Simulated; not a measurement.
## Run report: C4H12ClGa, geometry relaxation (part 1 of 2)

System: C4H12ClGa.
Method: RKS PBE/def2-SVP.

The input holds or restrains some coordinates. It belongs to a series of runs on one base structure; here: pulled along the bonds that form and break, towards end B. Figures and captions count atoms from 1; the log counts them from 0 in places.

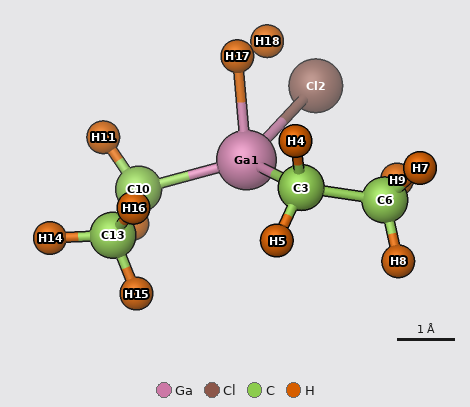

Figure 1. The input geometry (ball-and-stick view, seen at a tilt; atoms are numbered from 1 in the order of the input). Sticks mark near contacts.

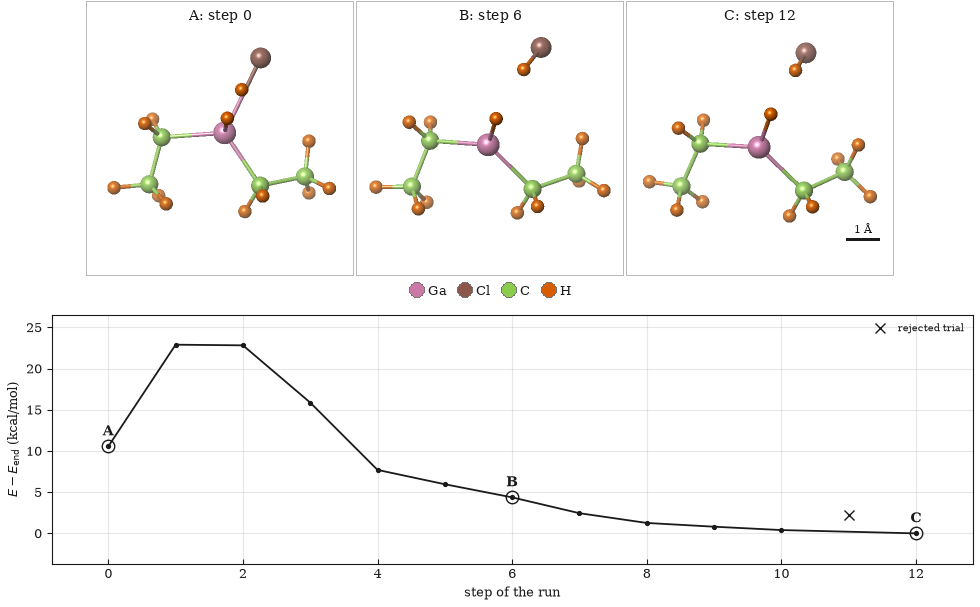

Figure 2. Frames of the restrained relaxation (ball-and-stick view, seen at an oblique angle) above the curves, on which the letters mark them (the first geometry is step 0 here and step 1 in the log).

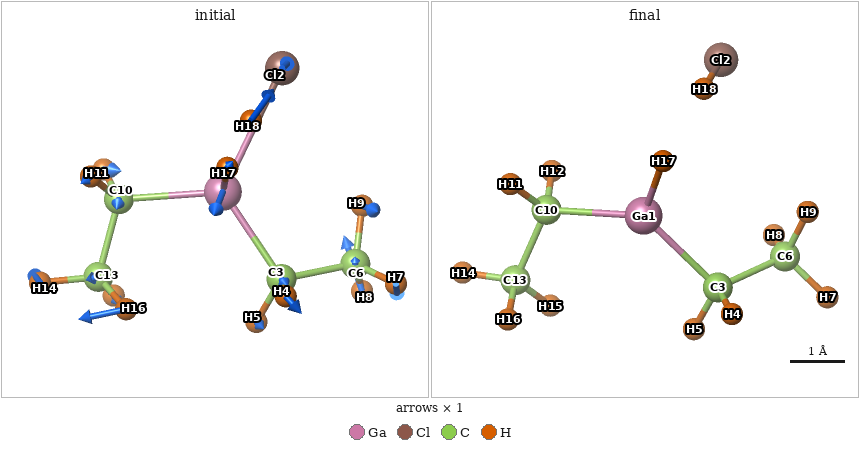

Figure 3. Before (left) and after (right) the restrained relaxation, at one scale (ball-and-stick view, seen at an oblique angle). The blue arrows give the displacements, at true length. H8 moves most after the best rigid fit: 1.11 Å. By element the largest moves are H 1.11 Å, Ga 0.90 Å, Cl 0.55 Å, C 0.31 Å. Among the contacts that change: Ga1–Cl2 2.590 → 3.438 Å, Cl2–H18 1.826 → 1.346 Å, Ga1–H17 1.870 → 1.582 Å, Ga1–C10 1.980 → 1.996 Å. New bonds form: Cl2–H18 (1.83 → 1.35 Å). Bonds break: Ga1–Cl2 (2.59 → 3.44 Å). Among the angles that change: C3–Ga1–H17 97.0° → 116.5°, C10–Ga1–H17 101.2° → 117.8°, Ga1–C10–C13 109.5° → 115.8°. Over 12 geometry steps the energy falls by 10.6 kcal/mol. The largest force component goes from 2.2 to 0.71 eV/Å. The line search rejected the trial step at point 11 (counted from 0) and went back. (Atoms are counted from 1 in the order of the input.)

These pictures come from the run below.

### Input file
```yaml
crystal:
  periodic: [false, false, false]
  atoms:
    - { symbol: Ga, position_ang: [0.0, 0.0, 0.0] }
    - { symbol: Cl, position_ang: [0.0, 0.0, 2.59] }
    - { symbol: C, position_ang: [1.7147, 0.0, -0.99] }
    - { symbol: H, position_ang: [2.0443, -1.0462, -1.1602] }
    - { symbol: H, position_ang: [1.5782, 0.508, -1.9674] }
    - { symbol: C, position_ang: [2.7685, 0.7369, -0.1795] }
    - { symbol: H, position_ang: [3.6923, 0.1238, -0.1284] }
    - { symbol: H, position_ang: [2.9965, 1.7088, -0.6648] }
    - { symbol: H, position_ang: [2.3873, 0.9171, 0.8472] }
    - { symbol: C, position_ang: [-1.7147, 0.0, -0.99] }
    - { symbol: H, position_ang: [-2.2748, -0.9305, -0.7608] }
    - { symbol: H, position_ang: [-2.3188, 0.8797, -0.6846] }
    - { symbol: C, position_ang: [-1.4385, 0.0696, -2.4831] }
    - { symbol: H, position_ang: [-2.3553, -0.2101, -3.0429] }
    - { symbol: H, position_ang: [-1.1392, 1.1028, -2.7568] }
    - { symbol: H, position_ang: [-0.619, -0.6331, -2.7415] }
    - { symbol: H, position_ang: [0.0782, -1.7729, 0.5897] }
    - { symbol: H, position_ang: [0.0665, -1.5088, 1.5637] }
basis:
  gaussian: { orbitals: def2-SVP }
hamiltonian:
  xc: pbe
relax:
  f_tol: 0.15
  max_steps: 25
  restrain:
    - { distance: [0, 16], at: 1.57, k: 30.0 }
    - { distance: [17, 1], at: 1.37, k: 30.0 }
    - { distance: [0, 1], at: 3.44, k: 30.0 }
    - { distance: [17, 16], at: 1.86, k: 30.0 }
```

Launched with:
```bash
dft run input.yaml --threads 4 --pin off --max-ram 5120MiB --backend cpu --events-out ev --progress --plain --runs-dir out
```

### The program's output
```
The last accepted step is kept in [file] (removed where the run ends without a failure and the disk answers)
Engine: dft, x86_64-unknown-linux-gnu
Functional definition: PBE
  parameter kappa = 0.804
  parameter beta = 0.06672455060314922
  exchange = pbe_x(kappa = kappa, mu = beta*pi^2/3)
  correlation = pbe_c(beta = beta)
1878 factors; their error is unknown
mean field evaluation 1: about -69190.5537 eV, gradient 9.1e1 eV
mean field evaluation 2: about -69128.0616 eV, gradient 1.7e2 eV
mean field evaluation 4: about -69209.8700 eV, gradient 1.7e1 eV
mean field evaluation 8: about -69210.7357 eV, gradient 3.5e-1 eV
mean field evaluation 16: about -69210.6507 eV, gradient 3.2e-4 eV
mean field -69210.65071106 eV, -2543.4445009675 hartree, gradient 2.9e-5 eV, S^2 0.000000; 0 other end points of the search recorded, 0 dependent functions left out
the calculation of the forces begins
reference -69210.65075496 eV, -2543.4445025809 hartree; 42, 42 occupied and 124, 124 virtual orbitals, 1878 factors
relax step   1: F+E_penalty+E_count = -69210.65071106 eV  Δ(F+E_penalty+E_count) = +0.000e0 eV  max|allowed force component| = 2.165e0 eV/Å  E_restraint = 26.16348486 eV  max|allowed force component, restraints' pulls added| = 3.016e1 eV/Å  Δτ_max = 0.0000 Å  (31 SCF iters, accepted)
  distance Ga 0 - H 16 = 1.8700 Å
  distance H 17 - Cl 1 = 1.8260 Å
  distance Ga 0 - Cl 1 = 2.5900 Å
  distance H 17 - H 16 = 1.0092 Å
these checks for a lower state are left out or cut short: starts, cluster_reference, orbital_swaps, neighbouring_geometries, increment
1878 factors; their error is unknown
mean field -69210.11553070 eV, -2543.4248334520 hartree, gradient 7.9e-6 eV, S^2 0.000000; 0 other end points of the search recorded, 0 dependent functions left out
[... from here on the field's lines of each further geometry are left out, up to the last ...]
relax step   2: F+E_penalty+E_count = -69210.11553070 eV  Δ(F+E_penalty+E_count) = +5.352e-1 eV  max|allowed force component| = 1.688e0 eV/Å  E_restraint = 11.54482530 eV  max|allowed force component, restraints' pulls added| = 1.978e1 eV/Å  Δτ_max = 0.1949 Å  (36 SCF iters, accepted)
relax step   3: F+E_penalty+E_count = -69210.11896545 eV  Δ(F+E_penalty+E_count) = -3.435e-3 eV  max|allowed force component| = 1.750e0 eV/Å  E_restraint = 3.08474483 eV  max|allowed force component, restraints' pulls added| = 9.536e0 eV/Å  Δτ_max = 0.1949 Å  (34 SCF iters, accepted)
relax step   4: F+E_penalty+E_count = -69210.42015512 eV  Δ(F+E_penalty+E_count) = -3.012e-1 eV  max|allowed force component| = 1.241e0 eV/Å  E_restraint = 0.10282286 eV  max|allowed force component, restraints' pulls added| = 2.110e0 eV/Å  Δτ_max = 0.1944 Å  (34 SCF iters, accepted)
relax step   5: F+E_penalty+E_count = -69210.77440614 eV  Δ(F+E_penalty+E_count) = -3.543e-1 eV  max|allowed force component| = 6.543e-1 eV/Å  E_restraint = 0.01818776 eV  max|allowed force component, restraints' pulls added| = 5.145e-1 eV/Å  Δτ_max = 0.1928 Å  (29 SCF iters, accepted)
relax step   6: F+E_penalty+E_count = -69210.84982004 eV  Δ(F+E_penalty+E_count) = -7.541e-2 eV  max|allowed force component| = 9.669e-1 eV/Å  E_restraint = 0.00971871 eV  max|allowed force component, restraints' pulls added| = 8.836e-1 eV/Å  Δτ_max = 0.1953 Å  (29 SCF iters, accepted)
relax step   7: F+E_penalty+E_count = -69210.91892227 eV  Δ(F+E_penalty+E_count) = -6.910e-2 eV  max|allowed force component| = 7.974e-1 eV/Å  E_restraint = 0.02738557 eV  max|allowed force component, restraints' pulls added| = 1.114e0 eV/Å  Δτ_max = 0.1949 Å  (27 SCF iters, accepted)
relax step   8: F+E_penalty+E_count = -69211.00219870 eV  Δ(F+E_penalty+E_count) = -8.328e-2 eV  max|allowed force component| = 6.421e-1 eV/Å  E_restraint = 0.01081229 eV  max|allowed force component, restraints' pulls added| = 3.738e-1 eV/Å  Δτ_max = 0.2000 Å  (29 SCF iters, accepted)
relax step   9: F+E_penalty+E_count = -69211.05349703 eV  Δ(F+E_penalty+E_count) = -5.130e-2 eV  max|allowed force component| = 6.339e-1 eV/Å  E_restraint = 0.01185670 eV  max|allowed force component, restraints' pulls added| = 2.201e-1 eV/Å  Δτ_max = 0.2000 Å  (28 SCF iters, accepted)
relax step  10: F+E_penalty+E_count = -69211.07323234 eV  Δ(F+E_penalty+E_count) = -1.974e-2 eV  max|allowed force component| = 6.761e-1 eV/Å  E_restraint = 0.01250846 eV  max|allowed force component, restraints' pulls added| = 5.213e-1 eV/Å  Δτ_max = 0.1982 Å  (28 SCF iters, accepted)
relax step  11: F+E_penalty+E_count = -69211.09088579 eV  Δ(F+E_penalty+E_count) = -1.765e-2 eV  max|allowed force component| = 8.130e-1 eV/Å  E_restraint = 0.01141781 eV  max|allowed force component, restraints' pulls added| = 5.415e-1 eV/Å  Δτ_max = 0.1781 Å  (28 SCF iters, accepted)
relax step  12: F+E_penalty+E_count = -69211.01201784 eV  Δ(F+E_penalty+E_count) = +7.887e-2 eV  max|allowed force component| = 8.178e-1 eV/Å  E_restraint = 0.01256485 eV  max|allowed force component, restraints' pulls added| = 7.439e-1 eV/Å  Δτ_max = 0.1705 Å  (28 SCF iters, rejected (line search))
the calculation of the forces begins
reference -69211.10846409 eV, -2543.4613230809 hartree; 42, 42 occupied and 124, 124 virtual orbitals, 1878 factors
relax step  13: F+E_penalty+E_count = -69211.10842025 eV  Δ(F+E_penalty+E_count) = -1.753e-2 eV  max|allowed force component| = 7.089e-1 eV/Å  E_restraint = 0.01095140 eV  max|allowed force component, restraints' pulls added| = 9.616e-2 eV/Å  Δτ_max = 0.0852 Å  (29 SCF iters, accepted)
  distance Ga 0 - H 16 = 1.5818 Å
  distance H 17 - Cl 1 = 1.3462 Å
  distance Ga 0 - Cl 1 = 3.4383 Å
  distance H 17 - H 16 = 1.8554 Å
1878 factors; their error is unknown
mean field evaluation 128: about -69211.1084 eV, gradient 4.1e-5 eV
mean field -69211.10842025 eV, -2543.4613214698 hartree, gradient 2.1e-5 eV, S^2 0.000000; 1 other end points of the search recorded, 0 dependent functions left out
the calculation of the forces begins
reference -69211.10846409 eV, -2543.4613230809 hartree; 42, 42 occupied and 124, 124 virtual orbitals, 1878 factors
Total energy: -69211.10846409 eV, -2543.4613230809 hartree
Atom 0 at     0.125646    -0.788353    -0.423664 Å, force    -0.037728     0.353512    -0.300349 eV/Å
Atom 1 at     0.027112     0.490624     2.766399 Å, force     0.048583    -0.708935    -0.383883 eV/Å
Atom 2 at     1.909563    -0.162702    -1.068131 Å, force    -0.002660    -0.010781    -0.012187 eV/Å
Atom 3 at     2.473347    -1.085944    -1.333448 Å, force    -0.009836     0.005224     0.002173 eV/Å
Atom 4 at     1.779781     0.402311    -2.015994 Å, force     0.004572    -0.007110     0.011430 eV/Å
Atom 5 at     2.709833     0.664205    -0.047444 Å, force    -0.035523    -0.011033    -0.001269 eV/Å
Atom 6 at     3.743698     0.865873    -0.402045 Å, force    -0.007509     0.011044     0.013330 eV/Å
Atom 7 at     2.232352     1.646451     0.149546 Å, force     0.015159    -0.006233     0.004736 eV/Å
Atom 8 at     2.790149     0.153707     0.934802 Å, force     0.037937     0.000652    -0.005047 eV/Å
Atom 9 at    -1.641591    -0.237499    -1.171349 Å, force     0.020224     0.019638     0.004516 eV/Å
Atom 10 at    -2.376788    -1.046880    -0.973805 Å, force     0.012226    -0.002226     0.000808 eV/Å
Atom 11 at    -1.968082     0.616328    -0.532242 Å, force    -0.003134    -0.034151     0.000444 eV/Å
Atom 12 at    -1.643901     0.172360    -2.650634 Å, force    -0.009702     0.001064     0.005989 eV/Å
Atom 13 at    -2.646235     0.516479    -2.987083 Å, force     0.013603    -0.002447     0.004857 eV/Å
Atom 14 at    -0.933714     1.001039    -2.854300 Å, force     0.001533    -0.002307     0.002692 eV/Å
Atom 15 at    -1.354753    -0.667793    -3.316648 Å, force    -0.003217     0.006525    -0.000836 eV/Å
Atom 16 at     0.131583    -1.856487     0.742982 Å, force     0.009477    -0.232913     0.444048 eV/Å
Atom 17 at     0.108201    -0.738621     2.223659 Å, force    -0.054006     0.620475     0.208549 eV/Å
Dipole moment:     0.002627    -0.116645    -0.254901 e Å
```

### Trajectory as extended XYZ (Å, eV, eV/Å), 13 frames, from step=1 to step=13
```
18
Properties=species:S:1:pos:R:3:forces:R:3 step=1 energy=-69210.65071
Ga    0.0000    0.0000    0.0000   -0.2983  -0.9564   0.5430
Cl    0.0000    0.0000    2.5900    0.0709   0.4552  -0.8404
C     1.7147    0.0000   -0.9900    0.0884   0.2004   0.1031
H     2.0443   -1.0462   -1.1602   -0.3676  -0.0221  -0.1480
H     1.5782    0.5080   -1.9674   -0.1991  -0.3068  -0.0675
C     2.7685    0.7369   -0.1795    0.3833   0.1627   0.1757
H     3.6923    0.1238   -0.1284    0.1225   0.3257   0.1784
H     2.9965    1.7088   -0.6648    0.1831   0.0164   0.2908
H     2.3873    0.9171    0.8472    0.5671   0.1665   0.1188
C    -1.7147    0.0000   -0.9900   -0.5749   0.3733   0.4653
H    -2.2748   -0.9305   -0.7608   -0.0109   0.1220   0.3170
H    -2.3188    0.8797   -0.6846   -0.2286  -0.2090   0.1544
C    -1.4385    0.0696   -2.4831    0.1989   0.0264   0.1099
H    -2.3553   -0.2101   -3.0429    0.1289   0.0605  -0.1982
H    -1.1392    1.1028   -2.7568    0.0621  -0.1457  -0.2813
H    -0.6190   -0.6331   -2.7415   -0.0828   0.0643  -0.3898
H     0.0782   -1.7729    0.5897   -0.0206  -0.2772   1.6342
H     0.0665   -1.5088    1.5637   -0.0224  -0.0561  -2.1652
18
Properties=species:S:1:pos:R:3:forces:R:3 step=2 energy=-69210.11553
Ga   -0.0005   -0.0679   -0.1329   -0.1871  -1.6878   0.9609
Cl    0.0038   -0.0641    2.7118    0.0983  -0.8538  -1.2334
C     1.7234    0.0006   -0.9958    0.4799   0.4224  -0.2446
H     2.0418   -1.0471   -1.1624   -0.2860  -0.0454  -0.1579
H     1.5771    0.5055   -1.9696    0.0102  -0.2168  -0.2147
C     2.7716    0.7384   -0.1778    0.2786   0.1385   0.1425
H     3.6943    0.1269   -0.1265    0.1565   0.2918   0.1693
H     2.9987    1.7095   -0.6620    0.1894   0.0497   0.2749
H     2.3928    0.9188    0.8487    0.4994   0.1400   0.1176
C    -1.7268    0.0014   -0.9939   -0.8910   0.5131   0.2222
H    -2.2762   -0.9302   -0.7576   -0.0454   0.0771   0.2902
H    -2.3219    0.8793   -0.6821   -0.2747  -0.1033   0.1260
C    -1.4383    0.0698   -2.4835   -0.0181   0.0533  -0.0481
H    -2.3540   -0.2094   -3.0451    0.1408   0.0436  -0.2478
H    -1.1385    1.1016   -2.7596    0.0674  -0.1219  -0.2633
H    -0.6198   -0.6326   -2.7452   -0.0741   0.0278  -0.3882
H     0.0770   -1.7530    0.4471   -0.0766   0.1748   1.3286
H     0.0616   -1.4025    1.7270   -0.0675   1.0968  -0.8344
```

Run time: the PBE/def2-SVP relaxation behind this (18 atoms in its input) took 13 s on 4 threads of AMD EPYC 9R45 (Zen 5), with a peak memory of 0.27 GiB. The host was shared with other jobs. The program was a development build.
